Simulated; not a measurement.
**F on W(110): change of the work function**

Aim: the work function of W(110) at several coverages of F (hollow site), and the dipole that each adsorbate carries.

Method: plane-wave DFT, PBE, built-in PAW.

## Step 1: The structure

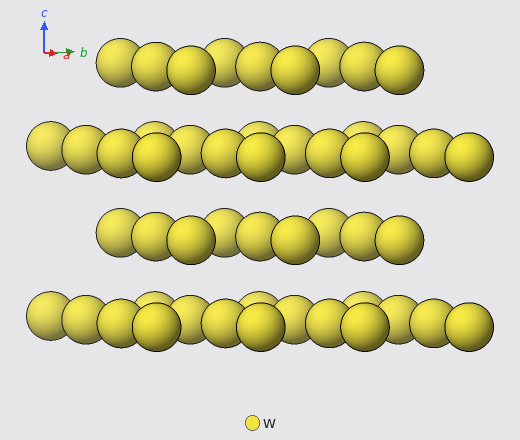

Start, viewed from the side, with the c axis up; tungsten yellow. 3×3×1 cells are drawn. Some periodic images of atoms are drawn too.

The cell holds 4 atoms: 4 W. Cell: a = 2.737 Å, b = 2.737 Å, c = 24.703 Å, α = 90.0°, β = 90.0°, γ = 70.5°. Vacuum lies along c.

## Step 2: The clean slab

The bare slab comes first, as the zero from which every change is counted. The two lowest layers are held at bulk places and the upper ones relax. The dipole correction removes the false field that a one-sided slab makes across the periodic vacuum, so each face gets a flat vacuum level of its own.

Contents of input.yaml:

```yaml
crystal:
  lattice:
    - [2.2344574285, -1.58, 0.0]
    - [2.2344574285, 1.58, 0.0]
    - [0.0, 0.0, 24.7033722856]
  atoms:
    - { symbol: W, position: [0.0, 0.0, 0.3643227287] }
    - { symbol: W, position: [0.5, 0.5, 0.4547742429] }
    - { symbol: W, position: [0.0, 0.0, 0.5452257571] }
    - { symbol: W, position: [0.5, 0.5, 0.6356772713] }
kpoints:
  mp_grid: { grid: [12, 12, 1] }
hamiltonian:
  xc: pbe
scf:
  occupations: { method: fermi_dirac, width: 0.1 }
  convergence: { dr2_threshold: 1.0e-08 }
efield:
  axis: 3
  dipole_correction: true
  ramp_position: 0.97
  ramp_width: 0.06
relax:
  f_tol: 0.02
  max_steps: 60
  constraints: [{ sites: [0, 1] }]
output:
  write_potential: true
  write_density: true
  volumetric_format: npy
```

The run is started by

```console
$ dft run input.yaml --threads 4 --pin off --max-ram 16384MiB --backend cpu --events-out ev --progress --plain --runs-dir out
```

Numbers of over 12 decimals in the logs are rounded to 6 here.

Output:

```text
Engine: dft, aarch64-unknown-linux-gnu
Pseudopotentials: kind: paw
Pseudopotential: W, paw, valence charge 14, recommended cutoff 420 eV (normal), W.paw
Functional definition: PBE
  parameter kappa = 0.804
  parameter beta = 0.066725
  exchange = pbe_x(kappa = kappa, mu = beta*pi^2/3)
  correlation = pbe_c(beta = beta)
Crystal: 4 atoms, lattice volume = 174.428 Å³
Basis set: ecut = 420 eV, 3461 PW (Γ), exchange–correlation on 40×40×360 points (8 copies of the dense FFT grid, shifted against one another)
Bands: 34, of which v1, the nominal top of the filled ones, is band 28 counted from 1 (27 counted from 0)
Symmetry: 4 space group operations
k-points: 43 of 144
Non-local potential: W, projectors of the file, l = 0: 3, l = 1: 2, l = 2: 2, l = 3: 1
PAW form: soft (Blöchl's): semilocal exchange-correlation on the pseudo side does not see the compensation charge
PAW one-centre angular grid: W, 590 points (default); XC on 64 Gauss nodes
Initial density: superposition of atomic densities (neutral atoms: chi_scale 0, normalization atom), corrected by the library's trained network
Initial wavefunctions: pseudopotential atomic-orbital guess
Functional: x = pbe(κ = 0.804, μ = 0.219515), c = pbe(β = 0.066725)
SCF iter   1: F=—  HF=-41536.547941 eV  |F-HF|=—  |Δ(HF+E_count)|=         —  Δρ=9.69e-3  dr2=1.99e0  ethr=1.77e-3  p=0.000 e·Å  D=4.83e-14 V/Å  ΔV_dip=-0.00 eV  dr2_dipole=2.75e-7  V_vac-E_F(+/−)=5.06/5.06 eV  ⟨swp⟩=7.9  Hψ=15776  notcnv=0  defer=16
efield: sawtooth ramp at fractional position 0.9700 (set: `efield.ramp_position`, or a place that a band, a saddle search or an elastic batch's reference lends), width 0.0600; the density the first Hamiltonian is built on has a dipole p = 0.000 e·Å; the dipole correction subtracts the counter field D = 4.83e-14 V/Å, which shifts the + side's vacuum level by -0.00 eV against the − side's; the planar-averaged density in the ramp window peaks in size at 1.1e-5 e/Å³
automatic band count: the SCF goes on with 40 bands, as 34 were too few: the levels above may hold too much charge
preconditioner: auto → LDOS  [metal: Δε(μ)=0.044 eV  Ē_g=6.098 eV  σ=0.100 eV  W_gap=0.11  n_scr=16 (ndim 8)  ℏωp=13.8 eV  f_vac=0.562  D(μ)=3.18/eV (n_scr^D=14)  β→1.0]
SCF iter   2: F=—  HF=-41536.463453 eV  |F-HF|=—  |Δ(HF+E_count)|=   8.45e-2  Δρ=3.80e-3  dr2=1.53e-1  ethr=1.77e-3  p=-0.000 e·Å  D=-1.41e-5 V/Å  ΔV_dip=0.00 eV  dr2_dipole=9.41e-8  V_vac-E_F(+/−)=4.91/4.91 eV  ⟨swp⟩=2.0  Hψ=2409  notcnv=0  defer=46
SCF iter   3: F=—  HF=-41536.454051 eV  |F-HF|=—  |Δ(HF+E_count)|=   9.40e-3  Δρ=7.33e-4  dr2=4.77e-3  ethr=2.73e-4  p=-0.000 e·Å  D=-5.84e-6 V/Å  ΔV_dip=0.00 eV  dr2_dipole=2.39e-8  V_vac-E_F(+/−)=4.90/4.90 eV  ⟨swp⟩=1.9  Hψ=2195  notcnv=0  defer=48
SCF iter   4: F=—  HF=-41536.453642 eV  |F-HF|=—  |Δ(HF+E_count)|=   4.09e-4  Δρ=2.26e-4  dr2=2.83e-4  ethr=8.51e-6  p=-0.000 e·Å  D=-2.80e-6 V/Å  ΔV_dip=0.00 eV  dr2_dipole=3.72e-9  V_vac-E_F(+/−)=4.90/4.90 eV  ⟨swp⟩=2.2  Hψ=2210  notcnv=0  defer=48
SCF iter   5: F=—  HF=-41536.453616 eV  |F-HF|=—  |Δ(HF+E_count)|=   2.57e-5  Δρ=8.21e-5  dr2=9.88e-6  ethr=5.05e-7  p=-0.000 e·Å  D=-1.58e-6 V/Å  ΔV_dip=0.00 eV  dr2_dipole=4.44e-10  V_vac-E_F(+/−)=4.90/4.90 eV  ⟨swp⟩=2.8  Hψ=2489  notcnv=0  defer=48
SCF iter   6: F=—  HF=-41536.453677 eV  |F-HF|=—  |Δ(HF+E_count)|=   6.09e-5  Δρ=1.85e-5  dr2=1.78e-6  ethr=1.76e-8  p=-0.000 e·Å  D=-3.96e-7 V/Å  ΔV_dip=0.00 eV  dr2_dipole=1.10e-14  V_vac-E_F(+/−)=4.90/4.90 eV  ⟨swp⟩=3.0  Hψ=2816  notcnv=0  defer=46
SCF iter   7: F=—  HF=-41536.453677 eV  |F-HF|=—  |Δ(HF+E_count)|=   1.78e-7  Δρ=5.89e-6  dr2=9.96e-8  ethr=3.18e-9  p=-0.000 e·Å  D=-1.01e-7 V/Å  ΔV_dip=0.00 eV  dr2_dipole=1.15e-12  V_vac-E_F(+/−)=4.90/4.90 eV  ⟨swp⟩=2.1  Hψ=2209  notcnv=0  defer=46
SCF iter   8: F=—  HF=-41536.453677 eV  |F-HF|=—  |Δ(HF+E_count)|=   1.72e-7  Δρ=2.09e-6  dr2=1.13e-8  ethr=1.79e-11  p=-0.000 e·Å  D=-5.65e-8 V/Å  ΔV_dip=0.00 eV  dr2_dipole=6.97e-14  V_vac-E_F(+/−)=4.90/4.90 eV  ⟨swp⟩=12.3  Hψ=12536  notcnv=0
SCF iter   9: F=-41536.453677 eV  HF=-41536.453677 eV  |F-HF|=2.90e-9  |Δ(HF+E_count)|=   2.45e-9  Δρ=6.34e-7  dr2=1.02e-9  ethr=1.79e-11  p=-0.000 e·Å  D=-1.55e-8 V/Å  ΔV_dip=0.00 eV  dr2_dipole=4.30e-15  V_vac-E_F(+/−)=4.90/4.90 eV  ⟨swp⟩=10.8  Hψ=10717  notcnv=0
SCF 1 converged in 9 iterations: F = -41536.453677 eV  dr2 = 1.02e-9
  greatest PAW one-centre occupation: 1.000 electrons in one spin orbital (limit 2), on the W atom at site 0 (counted from 0), in its partial waves of l = 0
relax step   1: F+E_penalty+E_count = -41536.45367728 eV  Δ(F+E_penalty+E_count) = +0.000e0 eV  max|allowed force component| = 6.535e-1 eV/Å  Δτ_max = 0.0000 Å  (9 SCF iters, accepted)
Bands: 40, of which v1, the nominal top of the filled ones, is band 28 counted from 1 (27 counted from 0)
Initial density: handed on by an earlier stage of this run
Initial wavefunctions: those handed on with the density
iter 1 solved again at ethr=9.58e-4 eV; its pass at ethr=3.10e-3 eV (dr2=5.36e-1 eV) is discarded
SCF iter   1: F=—  HF=-41536.451060 eV  |F-HF|=—  |Δ(HF+E_count)|=         —  Δρ=7.55e-3  dr2=5.51e-1  ethr=9.58e-4  p=-0.000 e·Å  D=-4.98e-7 V/Å  ΔV_dip=0.00 eV  dr2_dipole=8.25e-2  V_vac-E_F(+/−)=4.92/4.92 eV  ⟨swp⟩=1.6  Hψ=6453  notcnv=0  defer=49
efield: sawtooth ramp at fractional position 0.9700 (set: `efield.ramp_position`, or a place that a band, a saddle search or an elastic batch's reference lends), width 0.0600; the density the first Hamiltonian is built on has a dipole p = -0.000 e·Å; the dipole correction subtracts the counter field D = -4.98e-7 V/Å, which shifts the + side's vacuum level by +0.00 eV against the − side's; the planar-averaged density in the ramp window peaks in size at 4.2e-6 e/Å³
preconditioner: auto → LDOS  [metal: Δε(μ)=0.008 eV  Ē_g=6.108 eV  σ=0.100 eV  W_gap=0.02  n_scr=16 (ndim 8)  ℏωp=13.8 eV  f_vac=0.561  D(μ)=3.03/eV (n_scr^D=12)  β→1.0]
SCF iter   2: F=—  HF=-41536.439067 eV  |F-HF|=—  |Δ(HF+E_count)|=   1.20e-2  Δρ=5.12e-3  dr2=1.98e-1  ethr=9.58e-4  p=0.007 e·Å  D=7.37e-3 V/Å  ΔV_dip=-0.18 eV  dr2_dipole=2.51e-3  V_vac-E_F(+/−)=4.72/4.90 eV  ⟨swp⟩=2.7  Hψ=2768  notcnv=0  defer=49
SCF iter   3: F=—  HF=-41536.411540 eV  |F-HF|=—  |Δ(HF+E_count)|=   2.75e-2  Δρ=1.14e-3  dr2=8.39e-3  ethr=3.53e-4  p=0.005 e·Å  D=5.11e-3 V/Å  ΔV_dip=-0.13 eV  dr2_dipole=6.86e-5  V_vac-E_F(+/−)=4.79/4.91 eV  ⟨swp⟩=2.4  Hψ=2949  notcnv=0  defer=49
[...]
SCF iter   4: F=—  HF=-41536.466247 eV  |F-HF|=—  |Δ(HF+E_count)|=   1.02e-3  Δρ=1.79e-4  dr2=1.18e-4  ethr=9.14e-6  p=0.004 e·Å  D=3.68e-3 V/Å  ΔV_dip=-0.09 eV  dr2_dipole=5.74e-7  V_vac-E_F(+/−)=4.81/4.90 eV  ⟨swp⟩=2.5  Hψ=2483  notcnv=0  defer=49
SCF iter   5: F=—  HF=-41536.466260 eV  |F-HF|=—  |Δ(HF+E_count)|=   1.35e-5  Δρ=5.43e-5  dr2=8.97e-6  ethr=2.11e-7  p=0.003 e·Å  D=3.19e-3 V/Å  ΔV_dip=-0.08 eV  dr2_dipole=8.65e-7  V_vac-E_F(+/−)=4.82/4.90 eV  ⟨swp⟩=2.2  Hψ=2723  notcnv=0  defer=49
SCF iter   6: F=—  HF=-41536.466316 eV  |F-HF|=—  |Δ(HF+E_count)|=   5.58e-5  Δρ=1.68e-5  dr2=2.41e-6  ethr=1.60e-8  p=0.003 e·Å  D=2.93e-3 V/Å  ΔV_dip=-0.07 eV  dr2_dipole=2.53e-8  V_vac-E_F(+/−)=4.83/4.90 eV  ⟨swp⟩=2.8  Hψ=3011  notcnv=0  defer=49
SCF iter   7: F=—  HF=-41536.466316 eV  |F-HF|=—  |Δ(HF+E_count)|=   9.87e-8  Δρ=6.68e-6  dr2=1.22e-7  ethr=4.30e-9  p=0.003 e·Å  D=2.81e-3 V/Å  ΔV_dip=-0.07 eV  dr2_dipole=1.60e-9  V_vac-E_F(+/−)=4.83/4.90 eV  ⟨swp⟩=2.0  Hψ=2145  notcnv=0  defer=49
SCF iter   8: F=—  HF=-41536.466316 eV  |F-HF|=—  |Δ(HF+E_count)|=   1.35e-7  Δρ=2.67e-6  dr2=2.96e-8  ethr=2.18e-10  p=0.003 e·Å  D=2.77e-3 V/Å  ΔV_dip=-0.07 eV  dr2_dipole=8.00e-10  V_vac-E_F(+/−)=4.83/4.90 eV  ⟨swp⟩=3.0  Hψ=3071  notcnv=0  defer=49
SCF iter   9: F=-41536.466316 eV  HF=-41536.466316 eV  |F-HF|=3.74e-9  |Δ(HF+E_count)|=   1.98e-8  Δρ=7.34e-7  dr2=1.32e-9  ethr=1.79e-11  p=0.003 e·Å  D=2.76e-3 V/Å  ΔV_dip=-0.07 eV  dr2_dipole=5.96e-13  V_vac-E_F(+/−)=4.83/4.90 eV  ⟨swp⟩=11.1  Hψ=11214  notcnv=0
SCF 3 converged in 9 iterations: F = -41536.466316 eV  dr2 = 1.32e-9
relax step   3: F+E_penalty+E_count = -41536.46631625 eV  Δ(F+E_penalty+E_count) = -1.264e-2 eV  max|allowed force component| = 9.000e-2 eV/Å  Δτ_max = 0.0345 Å  (9 SCF iters, accepted)
SCF iter   1: F=—  HF=-41536.467006 eV  |F-HF|=—  |Δ(HF+E_count)|=         —  Δρ=7.95e-4  dr2=4.51e-3  ethr=1.73e-4  p=0.003 e·Å  D=2.76e-3 V/Å  ΔV_dip=-0.07 eV  dr2_dipole=5.29e-4  V_vac-E_F(+/−)=4.83/4.90 eV  ⟨swp⟩=2.1  Hψ=2956  notcnv=0  defer=49
efield: sawtooth ramp at fractional position 0.9700 (set: `efield.ramp_position`, or a place that a band, a saddle search or an elastic batch's reference lends), width 0.0600; the density the first Hamiltonian is built on has a dipole p = 0.003 e·Å; the dipole correction subtracts the counter field D = 2.76e-3 V/Å, which shifts the + side's vacuum level by -0.07 eV against the − side's; the planar-averaged density in the ramp window peaks in size at 2.5e-6 e/Å³
preconditioner: auto → LDOS  [metal: Δε(μ)=0.042 eV  Ē_g=6.069 eV  σ=0.100 eV  W_gap=0.10  n_scr=16 (ndim 8)  ℏωp=13.8 eV  f_vac=0.561  D(μ)=3.08/eV (n_scr^D=14)  β→1.0]
SCF iter   2: F=—  HF=-41536.466782 eV  |F-HF|=—  |Δ(HF+E_count)|=   2.25e-4  Δρ=3.58e-4  dr2=1.22e-3  ethr=8.05e-6  p=0.002 e·Å  D=2.05e-3 V/Å  ΔV_dip=-0.05 eV  dr2_dipole=4.65e-5  V_vac-E_F(+/−)=4.85/4.90 eV  ⟨swp⟩=2.0  Hψ=2582  notcnv=0  defer=49
SCF iter   3: F=—  HF=-41536.466693 eV  |F-HF|=—  |Δ(HF+E_count)|=   8.84e-5  Δρ=1.37e-4  dr2=1.44e-4  ethr=2.17e-6  p=0.002 e·Å  D=2.31e-3 V/Å  ΔV_dip=-0.06 eV  dr2_dipole=1.26e-5  V_vac-E_F(+/−)=4.84/4.90 eV  ⟨swp⟩=2.0  Hψ=2277  notcnv=0  defer=49
SCF iter   4: F=—  HF=-41536.466668 eV  |F-HF|=—  |Δ(HF+E_count)|=   2.55e-5  Δρ=3.26e-5  dr2=6.82e-6  ethr=2.57e-7  p=0.002 e·Å  D=2.20e-3 V/Å  ΔV_dip=-0.05 eV  dr2_dipole=8.20e-7  V_vac-E_F(+/−)=4.84/4.90 eV  ⟨swp⟩=3.4  Hψ=3097  notcnv=0  defer=49
SCF iter   5: F=—  HF=-41536.466723 eV  |F-HF|=—  |Δ(HF+E_count)|=   5.51e-5  Δρ=1.10e-5  dr2=2.53e-7  ethr=1.22e-8  p=0.002 e·Å  D=2.19e-3 V/Å  ΔV_dip=-0.05 eV  dr2_dipole=5.43e-9  V_vac-E_F(+/−)=4.84/4.90 eV  ⟨swp⟩=2.5  Hψ=2375  notcnv=0  defer=49
SCF iter   6: F=—  HF=-41536.466723 eV  |F-HF|=—  |Δ(HF+E_count)|=   2.64e-7  Δρ=4.53e-6  dr2=3.51e-8  ethr=4.52e-10  p=0.002 e·Å  D=2.20e-3 V/Å  ΔV_dip=-0.05 eV  dr2_dipole=1.68e-10  V_vac-E_F(+/−)=4.84/4.90 eV  ⟨swp⟩=2.8  Hψ=3016  notcnv=0  defer=49
SCF iter   7: F=-41536.466723 eV  HF=-41536.466723 eV  |F-HF|=5.69e-9  |Δ(HF+E_count)|=   7.88e-8  Δρ=1.73e-6  dr2=9.35e-9  ethr=1.79e-11  p=0.002 e·Å  D=2.20e-3 V/Å  ΔV_dip=-0.05 eV  dr2_dipole=1.03e-12  V_vac-E_F(+/−)=4.84/4.90 eV  ⟨swp⟩=11.5  Hψ=11409  notcnv=0
SCF 4 converged in 7 iterations: F = -41536.466723 eV  dr2 = 9.35e-9
relax step   4: F+E_penalty+E_count = -41536.46672319 eV  Δ(F+E_penalty+E_count) = -4.069e-4 eV  max|allowed force component| = 1.129e-2 eV/Å  Δτ_max = 0.0139 Å  (7 SCF iters, accepted)
NSCF: frozen V_eff on 43 k-points
the band table was solved once a step of the walk had ended and its energy, with any forces and stress, was formed, with the checks that follow a solve (9071 applications of the Hamiltonian). They found nothing against the state; the energy, forces and stress were not computed again (output.eigenvalues in the input reference)
WARN: The output density's exchange-correlation potential varies sharply where the density is thin. Do not read a vacuum level from v_tot or v_xc, or from such a field of the output density. On a cell that repeats whose density bears no net charge and no dipole along the vacuum's axis use v_es (v_loc + v_h of the components); under efield.dipole_correction with no amplitude use v_es + v_field, which holds any externa [...]
SCF converged after 7 iterations
Free energy (F): -41536.466723 eV
Harris-Foulkes:  -41536.466723 eV  (|F-HF|=5.69e-9)
Internal energy: -41536.366955 eV  (E = F + TS)
E sigma→0 (E₀):  -41536.416839 eV
Entropy (-TS):   -0.099768 eV (-24.942 meV/atom)
Fermi energy:    5.203880 eV
Dipole field:    D = 0.002197 V/Å  (p = 0.002118 e·Å, saw-weighted, corrected)
Work function:   Φ+ = 4.8447 eV   Φ− = 4.8989 eV
Levels:          The Fermi level and band energies are counted from a zero that moves with the ramp; work functions are not
--- Per-component energies (eV) ---
  E_band       = -1291.057248
  E_kinetic    = 1792.505388
  E_local      = -71121.558076  (includes V_loc(G=0)·N_el)
  E_nonlocal   = 4.576205
  E_hartree    = 34741.224890
  E_xc         = -1063.352008
  E_vxc        = -949.335306  (∫ρ·V_xc dr)
  E_paw        = -34249.938995  (= ΣΔE_a)
  E_vpaw       = -499.704010  (= ΣTr[D̂ρ^β])
  E_aug_tail   = -0.000235  (compensation charges beyond the density's cutoff)
  E_efield     = 0.000002  (sawtooth field / dipole correction)
  E_vefield    = -0.001025  (∫n·V_field dr)
  E_ewald      = 28360.175874
  E_smearing   = -0.099768  (= −TS)
  E_closure    = -0.000000  (closes the sum)
  Σ components = -41536.466723   (vs F -41536.466723, Δ=0.00e0)
--- Forces (eV/Å), atoms counted from 1 ---
  atom   1  W      0.00000000     0.00000000     0.36117714
  atom   2  W      0.00000000    -0.00000000    -0.34159757
  atom   3  W      0.00000000    -0.00000000    -0.00830034
  atom   4  W      0.00000000    -0.00000000    -0.01129449
  max |Σ_I F_I| component: 1.53e-5 eV/Å
--- Band table (eV; the first three rows and the last of 43) ---
  k-point 0: bands = [... 24 lower, 3.7540, 3.7892, 3.9762, 4.5401, 4.8127, 5.7605, 6.0199, 6.9297, ... 8 higher]
  k-point 1: bands = [... 24 lower, 3.5720, 3.7614, 4.1231, 4.4811, 4.8136, 5.3411, 6.2452, 6.7515, ... 8 higher]
  k-point 2: bands = [... 24 lower, 3.3977, 3.5331, 3.9616, 4.3822, 4.9156, 5.2947, 6.6226, 6.6532, ... 8 higher]
  k-point 42: bands = [... 24 lower, 3.7933, 5.7375, 5.8442, 6.2645, 6.3571, 6.8712, 7.2505, 8.8378, ... 8 higher]
--- Relaxed structure (4 steps of the walk, 3 accepted, 0 SCFs on fresh bases) ---
  F+E_penalty+E_count = -41536.46672319 eV   max|allowed force component| = 1.129e-2 eV/Å
  atoms:
    - { symbol: W, position: [0.0, 0.0, 0.3643227287] }
    - { symbol: W, position: [0.5, 0.5, 0.4547742429] }
    - { symbol: W, position: [-6.653931166577865e-19, 6.653931166577865e-19, 0.546759] }
    - { symbol: W, position: [0.5, 0.5, 0.635499] }
```

It took 30 s on 4 threads of Arm Neoverse V1, shared host; peak memory 0.59 GiB.

Step by step:

| step | energy less that of the first step (eV) | largest force component (eV/Å) |
| --- | --- | --- |
| 1 | 0.0000 | 0.6535 |
| 2 | 0.0440 | 1.3654 |
| 3 | -0.0126 | 0.0900 |
| 4 | -0.0130 | 0.0113 |

Relaxation step 2 was tried and not accepted.

The run keeps the 4 symmetry operations that it works with, so distortions that break them were not tested.

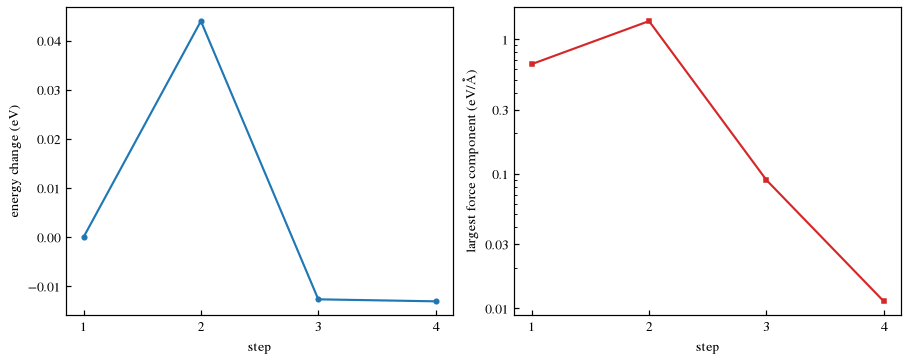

Energy and largest force along the relaxation.

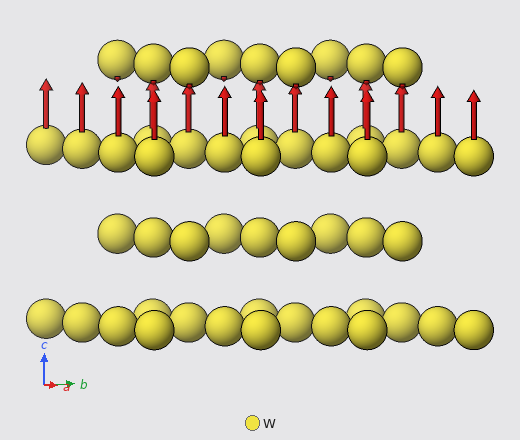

Displacements in the relaxation, exaggerated; the longest in the cell stands for 0.04 Å. 3×3×1 cells are drawn. Some periodic images of atoms are drawn too.

The atoms that moved most (Å):

| atom | dx | dy | dz | length |
| --- | --- | --- | --- | --- |
| W3 | 0.000 | 0.000 | 0.038 | 0.038 |

This step gave:

```
energy at zero smearing        : -41536.4168 eV
work function, upper face      : 4.845 eV
work function, lower face      : 4.899 eV
dipole along the normal        : 0.002118 e·Å
step between the vacuum levels : -0.05428 eV
```

Running mean over 2.234 Å of the planar mean; the ramp of the sawtooth is left out. Electron's electrostatic potential energy less the Fermi level against z:

| z (Å) | electron's electrostatic potential energy less the Fermi level (eV) |
| --- | --- |
| 4 | 4.90 |
| 5 | 4.89 |
| 6 | 4.75 |
| 7 | 3.30 |
| 8 | -5.75 |
| 9 | -12.2 |
| 10 | -12.6 |
| 11 | -12.7 |
| 12 | -12.5 |
| 13 | -12.6 |
| 14 | -13.0 |
| 15 | -12.9 |
| 16 | -11.5 |
| 17 | -2.27 |
| 18 | 4.06 |
| 19 | 4.78 |
| 20 | 4.84 |
| 21 | 4.84 |

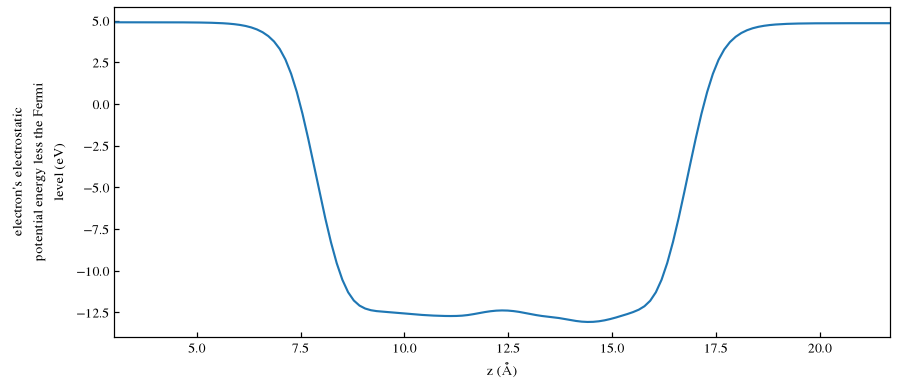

Electron's electrostatic potential energy less the Fermi level, plotted against z.

The relaxation took 4 steps and lowered the energy by 0.013 eV; the largest force on the free atoms ends at 0.011 eV/Å.

The work function of the upper face is 4.84 eV.

(Part 1 of 4 ends here.)

[Logs are printed without paths, hosts, clocks, repeated set-up lines and the standing remarks that a program may print on its own settings, such as how far it seeks lower states.]

[Hosts, paths, dates, database ids (printed as entryN), source tags and the programs' standing remarks are cut or masked in the printed files.]

[Maps of the electrostatic potential energy from the program leave out the sawtooth potential of an applied field or a dipole correction, so their vacuum need not be flat; planar profiles and work functions include it.]
